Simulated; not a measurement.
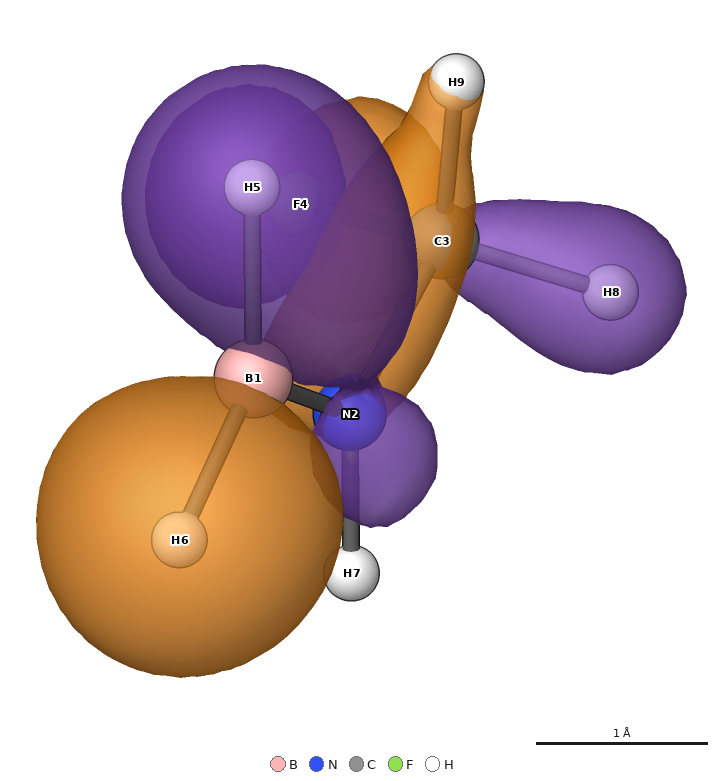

CH$_{5}$BFN. The HOMO−1 at ±0.15 Å⁻³ᐟ² (orange and purple are the two phases), seen at an oblique angle.

Method: RKS PBE-D4/6-31G*.

| atom | x (Å) | y (Å) | z (Å) |
| --- | --- | --- | --- |
| B | -0.4528 | 1.1374 | -0.7776 |
| N | 0.2185 | 0.4113 | 0.2184 |
| C | 0.1211 | -1.0024 | 0.4453 |
| F | -0.5915 | -1.2779 | 1.6137 |
| H | -1.1535 | 0.5319 | -1.5502 |
| H | -0.2900 | 2.3293 | -0.8347 |
| H | 0.8075 | 0.8955 | 0.8995 |
| H | 1.1244 | -1.4534 | 0.5622 |
| H | -0.4039 | -1.4544 | -0.4126 |

Where does this orbital lie, and at what energy?

By Hirshfeld shares it lies mainly on F4 (about 25 %), B1 (about 25 %), H6 (about 20 %), H5 (about 15 %), N2 (about 5 %) and C3 (about 5 %). Its energy is −7.50 eV.

Timing: the PBE-D4/6-31G* relaxation behind this (9 atoms in its input) took 33 s (wall time) on one thread of Arm Neoverse V1. The host was shared with other jobs. The program was a development build.
